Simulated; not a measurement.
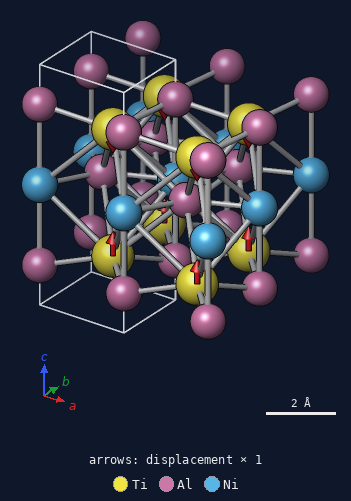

A relaxation of crystalline Ti₂Al₃Ni (a generated structure, set up in P-6m2) (coarse preliminary run). The starting structure is drawn; red arrows show the displacements (the part carried along by the change of the cell is left out), at their true length.

The picture is a ball-and-stick view of the cell of the calculation, repeated 2 × 2 × 1 with one cell outlined, seen slightly off an axis.

Level of theory: DFT PBE, scalar-relativistic, plane waves, PAW.

The input:
```yaml
crystal:
  lattice:
    - [3.99478036, 0.0, 0.0]
    - [-1.99739018, 3.45958127, 0.0]
    - [0.0, 0.0, 7.2512641]
  atoms:
    - { symbol: Ti, position: [0.66666667, 0.33333333, 0.76373226] }
    - { symbol: Ti, position: [0.66666667, 0.33333333, 0.23626774] }
    - { symbol: Al, position: [0.0, 0.0, 0.83466952] }
    - { symbol: Al, position: [0.0, 0.0, 0.16533048] }
    - { symbol: Al, position: [0.33333333, 0.66666667, 0.5] }
    - { symbol: Ni, position: [0.0, 0.0, 0.5], spin: 2.0 }
basis:
  ecutwfc: 420
kpoints:
  mp_grid: { grid: [6, 6, 4] }
hamiltonian:
  xc: pbe
scf:
  occupations: { method: gaussian, width: 0.1 }
  lower_state_search: "off"
output:
  forces: true
  stress: true
  eigenvalues: true
  populations: true
magnetization:
  spin_polarized: true
relax:
  adjacent_minimum: "off"
  f_tol: 0.04
  max_steps: 70
  cell: { stress_tol: 0.4 }
```

Run as
```bash
dft run input.yaml --threads 1 --pin off --max-ram 2560MiB --backend cpu --events-out ev --progress --plain --runs-dir out
```

### Atoms of which element are displaced furthest, and by how much?

Titanium: up to 0.76 Å, against 0.04 Å for aluminium.

### What did the optimiser do to the structure, and how much energy did it gain?

After 7 accepted moves (8 points after the start) the energy has fallen by 432 meV per atom. Largest force component: 2.1 eV/Å at the start, 0.02 eV/Å at the end. Pressure: 12.56 GPa at the start and 0.30 GPa at the end. The SCF was repeated once at an unchanged geometry on a basis and grid sized afresh for the cell, which shifted the energy by 2.7 meV per atom at most. The largest moves relative to the cell, 0.76 Å, are those of Ti1 and Ti2. Ti1 goes along −c. By element the largest moves are Ti 0.76 Å, Al 0.04 Å. Ni stays in place. The volume changes by +18.0 %, with a = b 3.995 → 4.318 Å (+8.1 %), c 7.251 → 7.325 Å (+1.0 %). Near-neighbour distances that change, for instance: Ti1–Ti2 3.825 → 2.340 Å, Ti1–Al3 2.363 → 2.785 Å, Ti1–Ni6 2.996 → 2.754 Å, Ti1–Al5 2.996 → 2.754 Å. New bonds form: Ti1–Ti2 (3.82 → 2.34 Å). Bond angles that change, for instance: Ti2–Al4–Al3 102.6° → 116.4°, Ti2–Al4–Ni6 77.4° → 63.6°, Ti2–Al4–Ti2 115.4° → 101.7°. The space group stays P-6m2 (No. 187). The program noted that the starting moments weren't kept. The run may lie on a higher electronic state than the lowest, so the end point isn't shown to be the ground-state structure. The run took 110 s on 1 thread of Intel(R) Xeon(R) 6975P-C (Granite Rapids), on a shared host, peak memory 0.52 GiB.
